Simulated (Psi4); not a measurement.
# C4H14AuClP2 (SMILES C[PH](C)->[Au]([Cl])<-[PH](C)C): PBE/def2-TZVP (density fitting, core potential, sweep point 3)

Aim: the vertical electron affinity of C4H14AuClP2 at PBE/def2-TZVP (density fitting, core potential, sweep point 3), from 2 runs. 

Program for the calculation: Psi4 1.11.

4 further runs of the same task are left out: 4 set aside as unsound or not needed.

### 1 Starting point

The species is C4H14AuClP2 (22 atoms), meant as a singlet with charge 0. As SMILES, `C[PH](C)->[Au]([Cl])<-[PH](C)C`. The shape comes from GFN2-xTB, which is rough for such elements, and wasn't checked as a minimum. This is one conformer, not always the lowest.

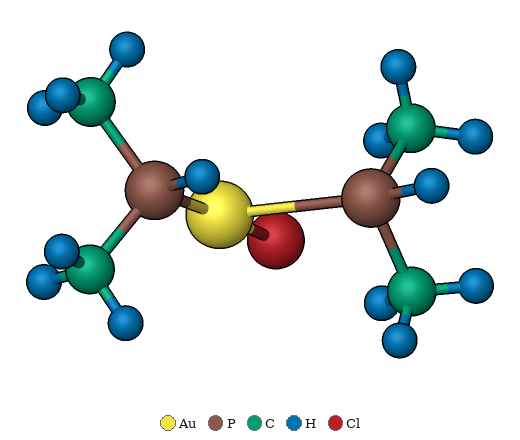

The structure, seen from a chosen angle (gold yellow, phosphorus brown, carbon teal, hydrogen blue, chlorine red).

### 2 A single-point energy at PBE/def2-TZVP (density fitting, core potential, sweep point 3)

The input, calc.inp:

```
memory 3300 MB

molecule {
  0 1
  Au     0.124600     0.013160    -1.372840
  P      1.851530     0.004650     0.076960
  C      2.970500    -1.430900     0.021010
  C      2.987360     1.427330     0.025970
  H      1.513970     0.004020     1.418780
  H      2.389690    -2.335410     0.198900
  H      3.760780    -1.342710     0.766880
  H      3.408150    -1.487360    -0.976700
  H      3.424690     1.483060    -0.971820
  H      2.417330     2.337690     0.208350
  H      3.777120     1.326550     0.770800
  P     -1.753940    -0.000710     0.776820
  C     -2.744280     1.392620     0.111020
  C     -2.732980    -1.395480     0.097210
  H     -2.350200    -0.009460     2.049630
  H     -2.372380     2.333040     0.515380
  H     -3.795700     1.266420     0.366370
  H     -2.625450     1.392860    -0.972340
  H     -2.614420    -1.383670    -0.986130
  H     -2.353280    -2.336870     0.491980
  H     -3.785330    -1.280530     0.353930
  Cl    -1.497770     0.021710    -2.970140
  units angstrom
  symmetry c1
}

set puream true
set scf_type df
set dft_radial_points 35
set dft_spherical_points 110

result, w = energy('pbe/def2-TZVP', return_wfn=True)
```

Launch:

```bash
psi4 calc.inp calc.out -n 1
```

calc.out, shortened:

```text
[...]
    !!!  WARNING: ECP capability is in beta. Please check occupations closely.  !!!
[...]
  Running in c1 symmetry.
[...]
  Nuclear repulsion =  798.121700728961173
[...]
  Multiplicity = 1
[...]
  Nalpha       = 52
  Nbeta        = 52
[...]
    Number of basis functions: 359
[...]
   @DF-RKS iter   1: -1437.69677356322563    2.86488e-01   4.66100e-03 DIIS/ADIIS
[...]
   @DF-RKS iter  10: -1438.98864050542784   -5.91617e-07   5.93888e-07 DIIS
[...]
    Orbital Energies [Eh]
    ---------------------
    Doubly Occupied:
       1A   -100.597627     2A    -76.347685     3A    -76.278658
       4A     -9.912193     5A     -9.912164     6A     -9.865439
       7A     -9.865380     8A     -9.109580     9A     -6.929402
      10A     -6.924096    11A     -6.923844    12A     -6.349755
      13A     -6.282479    14A     -4.565958    15A     -4.565858
      16A     -4.562986    17A     -4.499234    18A     -4.498850
      19A     -4.494299    20A     -4.018488    21A     -2.244803
      22A     -2.222951    23A     -2.221908    24A     -0.724601
      25A     -0.681918    26A     -0.671644    27A     -0.662388
      28A     -0.613536    29A     -0.554059    30A     -0.493879
      31A     -0.436345    32A     -0.422189    33A     -0.400074
      34A     -0.391447    35A     -0.391428    36A     -0.376643
[...]
  @DF-RKS Final Energy: -1438.98864050542784
   => Energetics <=
    Nuclear Repulsion Energy =            798.1217007289611729
    One-Electron Energy =               -3624.2923459584526427
    Two-Electron Energy =                1501.1005643064900141
    DFT Exchange-Correlation Energy =    -113.9185595824262123
    Empirical Dispersion Energy =           0.0000000000000000
    VV10 Nonlocal Energy =                  0.0000000000000000
    Total Energy =                      -1438.9886405054278384
[...]
 Multipole Moments:
 ------------------------------------------------------------------------------------
     Multipole            Electronic (a.u.)      Nuclear  (a.u.)        Total (a.u.)
 ------------------------------------------------------------------------------------
 L = 1.  Multiply by 2.5417464519 to convert [e a0] to [Debye]
 Dipole X            :         25.8031070          -23.8539978            1.9491092
 Dipole Y            :          0.6953107           -0.7093244           -0.0140137
 Dipole Z            :        -75.1615061           77.0282420            1.8667359
 Magnitude           :                                                    2.6988750
[...]
```

Wall time 20 s (1 thread of Intel Xeon Platinum 8488C (Sapphire Rapids), shared host); peak memory 1.9 GiB.

### 3 The doublet anion at the same level

The input, calc.in:

```
memory 3.3 GB

molecule molecule1 {
  -1 2
  Au     0.124600     0.013160    -1.372840
  P      1.851530     0.004650     0.076960
  C      2.970500    -1.430900     0.021010
  C      2.987360     1.427330     0.025970
  H      1.513970     0.004020     1.418780
  H      2.389690    -2.335410     0.198900
  H      3.760780    -1.342710     0.766880
  H      3.408150    -1.487360    -0.976700
  H      3.424690     1.483060    -0.971820
  H      2.417330     2.337690     0.208350
  H      3.777120     1.326550     0.770800
  P     -1.753940    -0.000710     0.776820
  C     -2.744280     1.392620     0.111020
  C     -2.732980    -1.395480     0.097210
  H     -2.350200    -0.009460     2.049630
  H     -2.372380     2.333040     0.515380
  H     -3.795700     1.266420     0.366370
  H     -2.625450     1.392860    -0.972340
  H     -2.614420    -1.383670    -0.986130
  H     -2.353280    -2.336870     0.491980
  H     -3.785330    -1.280530     0.353930
  Cl    -1.497770     0.021710    -2.970140
  symmetry c1
}

set basis def2-TZVP
set reference uks
set puream true
set scf_type df
set dft_radial_points 35
set dft_spherical_points 110
set maxiter 100

energy('pbe')
```

Launch:

```bash
psi4 calc.in calc.out -n 1
```

calc.out, shortened:

```text
[...]
    !!!  WARNING: ECP capability is in beta. Please check occupations closely.  !!!
[...]
  Running in c1 symmetry.
[...]
  Nuclear repulsion =  798.121700728961173
[...]
  Multiplicity = 2
[...]
  Nalpha       = 53
  Nbeta        = 52
[...]
    Number of basis functions: 359
[...]
   @DF-UKS iter   1: -1437.48684942244449    4.96412e-01   4.87381e-03 ADIIS/DIIS
[...]
   @DF-UKS iter  11: -1438.96587910905077   -9.87516e-08   9.81766e-07 DIIS
[...]
   @S^2 Observed:                7.512833144E-01
[...]
  @DF-UKS Final Energy: -1438.96587910905077
   => Energetics <=
    Nuclear Repulsion Energy =            798.1217007289611729
    One-Electron Energy =               -3639.4488367450703663
    Two-Electron Energy =                1516.4662279249425865
    DFT Exchange-Correlation Energy =    -114.1049710178840826
    Empirical Dispersion Energy =           0.0000000000000000
    VV10 Nonlocal Energy =                  0.0000000000000000
    Total Energy =                      -1438.9658791090507748
[...]
 Multipole Moments:
 ------------------------------------------------------------------------------------
     Multipole            Electronic (a.u.)      Nuclear  (a.u.)        Total (a.u.)
 ------------------------------------------------------------------------------------
 L = 1.  Multiply by 2.5417464519 to convert [e a0] to [Debye]
 Dipole X            :         24.8787458          -23.8539978            1.0247480
 Dipole Y            :          0.7101728           -0.7093244            0.0008484
 Dipole Z            :        -76.1302365           77.0282420            0.8980055
 Magnitude           :                                                    1.3625429
[...]
```

Run time: 29 s. Hardware: 1 thread of Intel Xeon Platinum 8488C (Sapphire Rapids), shared host; peak memory 1.9 GiB.

### 4 Results

Level: PBE/def2-TZVP (density fitting, core potential, sweep point 3).

```
                                         quantity           value
                singlet C4H14AuClP2: total energy  -1438.98864 Eh
               singlet C4H14AuClP2: dipole moment          6.86 D
                 singlet C4H14AuClP2: HOMO energy        -4.85 eV
                 singlet C4H14AuClP2: LUMO energy        -1.27 eV
               singlet C4H14AuClP2: HOMO–LUMO gap         3.58 eV
                      doublet anion: total energy  -1438.96588 Eh
doublet anion: HOMO energy (highest over α and β)         2.46 eV
 doublet anion: LUMO energy (lowest over α and β)         2.66 eV
                              doublet anion: ⟨S²⟩           0.751
vertical electron affinity (to the doublet anion)       -0.619 eV
```

**Reading.** The anion lies 0.62 eV (59.8 kJ/mol) above the neutral: the electron isn't bound at this level, and such a value depends on the basis. Without diffuse functions anions come out too high. The HOMO (doublet anion) lies at positive energy, 2.46 eV, as semi-local functionals often give for anions; only total energies tell whether the electron is bound.
